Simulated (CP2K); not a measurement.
**PM6 run of SiHCl (SMILES [SiH]Cl)**

What is the vertical singlet–triplet gap of SiHCl at PM6? 

The calculation is run with CP2K 2026.2.

4 further runs of the same task are left out: 4 set aside as unsound or not needed.

## (1) Starting point

SiHCl: 3 atoms, total charge 0, spin state singlet. SMILES: `[SiH]Cl`. The shape is that of a PBE0-D4/def2-TZVP optimisation.

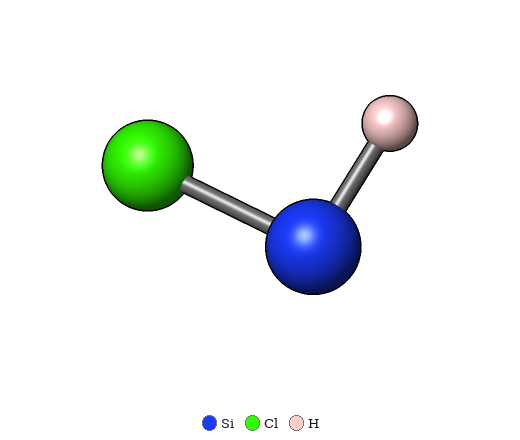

The structure, seen from a chosen angle (silicon blue, chlorine green, hydrogen pink).

## (2) The energy at PM6

Input file molecule.xyz:

```xyz
3

Si    -0.548300     0.570970    -0.233910
Cl     1.275420     0.352820     0.736230
H     -0.727130    -0.923790    -0.502320
```

Input file calc.inp:

```
&FORCE_EVAL
   METHOD QS
   &DFT
      &QS
         METHOD PM6
         EPS_DEFAULT 1.0E-10
         &SE
            &COULOMB
               CUTOFF [angstrom] 50
               RC_RANGE [angstrom] 0
            &END COULOMB
            &EXCHANGE
               CUTOFF [angstrom] 50
               RC_RANGE [angstrom] 0
            &END EXCHANGE
         &END SE
      &END QS
      &POISSON
         PERIODIC NONE
         POISSON_SOLVER ANALYTIC
      &END POISSON
      &SCF
         SCF_GUESS ATOMIC
         EPS_SCF 1.0E-06
         MAX_SCF 30
         &OT
            MINIMIZER DIIS
            PRECONDITIONER FULL_SINGLE_INVERSE
         &END OT
         &OUTER_SCF
            EPS_SCF 1.0E-06
            MAX_SCF 5
         &END OUTER_SCF
      &END SCF
      &PRINT
         &MOMENTS
            PERIODIC F
            REFERENCE COM
            MAX_MOMENT 1
         &END MOMENTS
         &MO_CUBES
            NLUMO 5
            NHOMO -1
            WRITE_CUBE F
         &END MO_CUBES
         &HIRSHFELD OFF
         &END HIRSHFELD
      &END PRINT
   &END DFT
   &SUBSYS
      &CELL
         ABC 14 13.5 13.2
         PERIODIC NONE
      &END CELL
      &TOPOLOGY
         COORD_FILE_NAME molecule.xyz
         COORD_FILE_FORMAT XYZ
         &CENTER_COORDINATES
         &END CENTER_COORDINATES
      &END TOPOLOGY
   &END SUBSYS
&END FORCE_EVAL

&GLOBAL
   PROJECT calc
   RUN_TYPE ENERGY
   PRINT_LEVEL MEDIUM
&END GLOBAL
```

The run is started by

```sh
$ OMP_NUM_THREADS=1 cp2k.psmp -i calc.inp -o calc.out
```

Output:

```text
CP2K| version string:                                       CP2K version 2026.2
[...]
 GLOBAL| Method name                                                        CP2K
[...]
 GLOBAL| Run type                                                         ENERGY
[...]
                             - Atoms:                                          3
[...]
                             - Spherical basis functions:                     19
[...]
 Number of electrons:                                                         12
[...]
     1 OT DIIS     0.80E-01    0.0     0.27725766       -10.9518019966 -1.10E+01
[...]
    15 OT DIIS     0.80E-01    0.0     0.00000067       -12.4801323026 -9.43E-11
  *** SCF run converged in    15 steps ***
  Core-core repulsion energy [eV]:                            203.91555542294350
  Core Hamiltonian energy [eV]:                              -526.90740052206399
  Two-electron integral energy [eV]:                          -33.21965113615389
  Electronic energy [eV]:                                    -543.51722609014098
  Total energy [eV]:                                         -339.60167066719748
  Atomic reference energy [eV]:                               340.80131804847991
  Heat of formation [kcal/mol]:                                27.66452800933215
[...]
 SE_DIPOLE| Moment [Debye]          1.49376057       0.31901301       0.85150895
 SE_DIPOLE| Derivative [a.u.]       0.00000000       0.00000000       0.00000000
 *** WARNING in qs_scf_post_se.F:140 :: Printing of MO cube files not ***
 *** implemented for Semi-Empirical method.                           ***
 ENERGY| Total FORCE_EVAL ( QS ) energy [hartree]            -12.480132302619884
[...]
```

Run time: 0.44 s. Hardware: 1 thread of Arm Neoverse V2, shared host.

## (3) The triplet at the same level

molecule.xyz is that of step 2.

Input file qs.inp:

```
&FORCE_EVAL
 METHOD QS
 &DFT
  MULTIPLICITY 3
  UNRESTRICTED_KOHN_SHAM T
  &QS
   METHOD PM6
   EPS_DEFAULT 1.0E-10
   &SE
    &COULOMB
     CUTOFF [angstrom] 50
     RC_RANGE [angstrom] 0
    &END
    &EXCHANGE
     CUTOFF [angstrom] 50
     RC_RANGE [angstrom] 0
    &END
   &END
  &END
  &POISSON
   PERIODIC NONE
   POISSON_SOLVER ANALYTIC
  &END
  &SCF
   SCF_GUESS ATOMIC
   EPS_SCF 1.0E-06
   MAX_SCF 30
   &OT
    MINIMIZER DIIS
    PRECONDITIONER FULL_SINGLE_INVERSE
   &END
   &OUTER_SCF
    EPS_SCF 1.0E-06
    MAX_SCF 5
   &END
  &END
  &PRINT
   &MOMENTS
    PERIODIC F
    REFERENCE COM
    MAX_MOMENT 1
   &END
   &MO_CUBES
    NLUMO 5
    NHOMO -1
    WRITE_CUBE F
   &END
   &HIRSHFELD OFF
   &END
  &END
 &END
 &SUBSYS
  &CELL
   ABC 14 13.5 13.2
   PERIODIC NONE
  &END
  &TOPOLOGY
   COORD_FILE_NAME molecule.xyz
   COORD_FILE_FORMAT XYZ
   &CENTER_COORDINATES
   &END
  &END
 &END
&END

&GLOBAL
 PROJECT_NAME qs
 RUN_TYPE ENERGY
 PRINT_LEVEL MEDIUM
&END
```

The run is started by

```sh
$ OMP_NUM_THREADS=1 cp2k.psmp -i qs.inp > qs.out 2>&1
```

Output:

```text
CP2K| version string:                                       CP2K version 2026.2
[...]
 GLOBAL| Method name                                                        CP2K
[...]
 GLOBAL| Run type                                                         ENERGY
[...]
                             - Atoms:                                          3
[...]
                             - Spherical basis functions:                     19
[...]
 Number of electrons:                                                          7
[...]
     1 OT DIIS     0.80E-01    0.0     0.11677978       -11.3582140979 -1.14E+01
[...]
    11 OT DIIS     0.80E-01    0.0     0.00000094       -12.4336805060 -5.78E-10
  *** SCF run converged in    11 steps ***
  Core-core repulsion energy [eV]:                            203.91555542294350
  Core Hamiltonian energy [eV]:                              -524.80711911681726
  Two-electron integral energy [eV]:                          -34.89217861201975
  Electronic energy [eV]:                                    -542.25320842282713
  Total energy [eV]:                                         -338.33765299988369
  Atomic reference energy [eV]:                               340.80131804847991
  Heat of formation [kcal/mol]:                                56.81347019625223
[...]
 SE_DIPOLE| Moment [Debye]          1.63751514      -0.22297604       0.86818598
 SE_DIPOLE| Derivative [a.u.]       0.00000000       0.00000000       0.00000000
 *** WARNING in qs_scf_post_se.F:140 :: Printing of MO cube files not ***
 *** implemented for Semi-Empirical method.                           ***
 ENERGY| Total FORCE_EVAL ( QS ) energy [hartree]            -12.433680506049118
[...]
```

It took 0.92 s on 1 thread of Arm Neoverse V2, shared host.

## (4) Outcome

Level: PM6.

| quantity | value |
| --- | --- |
| singlet: total energy | -12.48013 Eh |
| singlet: dipole moment | 1.75 D |
| singlet: heat of formation | 27.7 kcal/mol |
| triplet: total energy | -12.43368 Eh |
| triplet: dipole moment | 1.87 D |
| triplet: heat of formation | 56.8 kcal/mol |
| vertical energy of the triplet above the singlet | 1.264 eV |

**Reading.** At this shape the triplet lies 1.26 eV (122 kJ/mol) above the singlet.
